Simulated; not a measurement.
**CH2AlBCuI: density, localisation and related maps**

```yaml
atoms:
  - { symbol: C, position_ang: [1.2285, 1.9966, 1.4313] }
  - { symbol: Al, position_ang: [2.7323, 3.5559, 1.0083] }
  - { symbol: B, position_ang: [1.6599, 0.7056, 1.2209] }
  - { symbol: Cu, position_ang: [1.3236, 1.9536, -0.5679] }
  - { symbol: I, position_ang: [2.2832, 3.2964, -2.3495] }
  - { symbol: H, position_ang: [0.4219, 2.5573, 1.9101] }
  - { symbol: H, position_ang: [2.2053, -0.3434, 1.0872] }
```

Geometry: PBE0-D3(BJ)/def2-SVP; core potentials replace the inner electrons of I.

Method: isolated molecule in a Gaussian basis; Kohn-Sham density functional theory, functional PBE0.

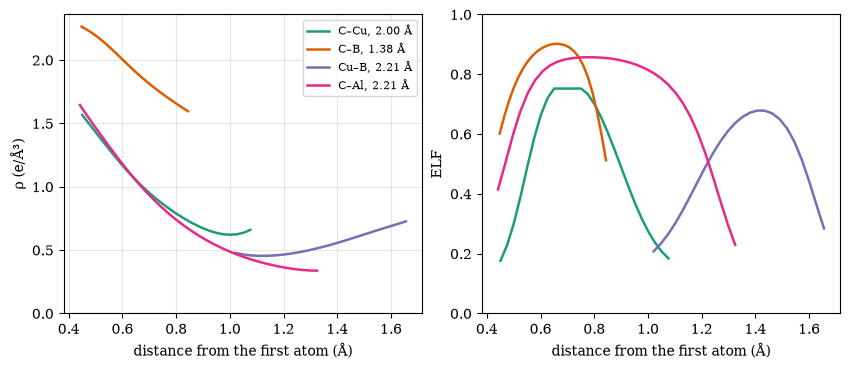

Figure 1. Electron density and ELF along straight lines between neighbouring atoms. The curves leave out the atomic cores.

### Compare the contacts.

C–Cu (2.00 Å): ρ is about 0.62 e/Å³ halfway; the ELF peaks at about 0.75 in the valence shell of C, 0.7 Å from its nucleus, and is about 0.25 at the midpoint.
C–B (1.38 Å): ρ at the midpoint is about 1.8 e/Å³; the ELF peaks at about 0.90 between the atoms: a covalent bond.
Cu–B (2.21 Å): ρ is about 0.46 e/Å³ halfway; the ELF peaks at about 0.70 in the valence shell of B, 0.8 Å from its nucleus, and is about 0.30 at the midpoint.
C–Al (2.21 Å): ρ at the midpoint is about 0.41 e/Å³; the ELF peaks at about 0.85 in the valence shell of C, 0.8 Å from its nucleus, and is about 0.75 at the midpoint.

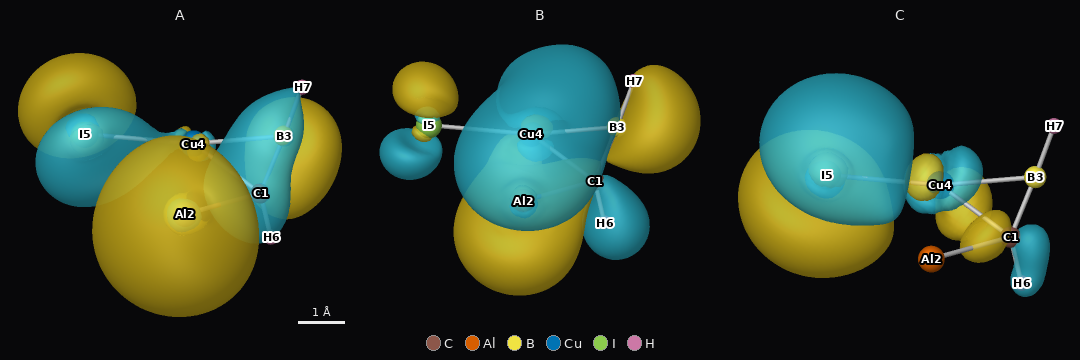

Figure 2. Three frontier orbitals at ±0.06 Å⁻³ᐟ² (yellow and cyan are the two phases), in no order.

### Which picture is the HOMO−1, the HOMO and the LUMO?

C is the HOMO−1 (−7.10 eV). It lies mainly on I5 (about 80 %) and Cu4 (about 15 %); largely a lone pair of I5. A is the HOMO (−6.26 eV). Its weight (Hirshfeld) is mainly on Al2 (about 55 %), I5 (about 20 %), C1 (about 10 %) and B3 (about 10 %). B is the LUMO (−2.34 eV). It lies mainly on Al2 (about 45 %), B3 (about 20 %), Cu4 (about 15 %) and C1 (about 10 %).

### What is the HOMO–LUMO gap?

3.92 eV between the orbital energies.

Time and hardware: the run behind this (7 atoms in its input) took 16 s (wall time) on 2 threads of Arm Neoverse V1. Command: `dft run input.yaml --threads 2 --pin off --max-ram 4350MiB --events-out events.jsonl --progress --plain --runs-dir runs`. The host was shared with other jobs. The program was a development build.
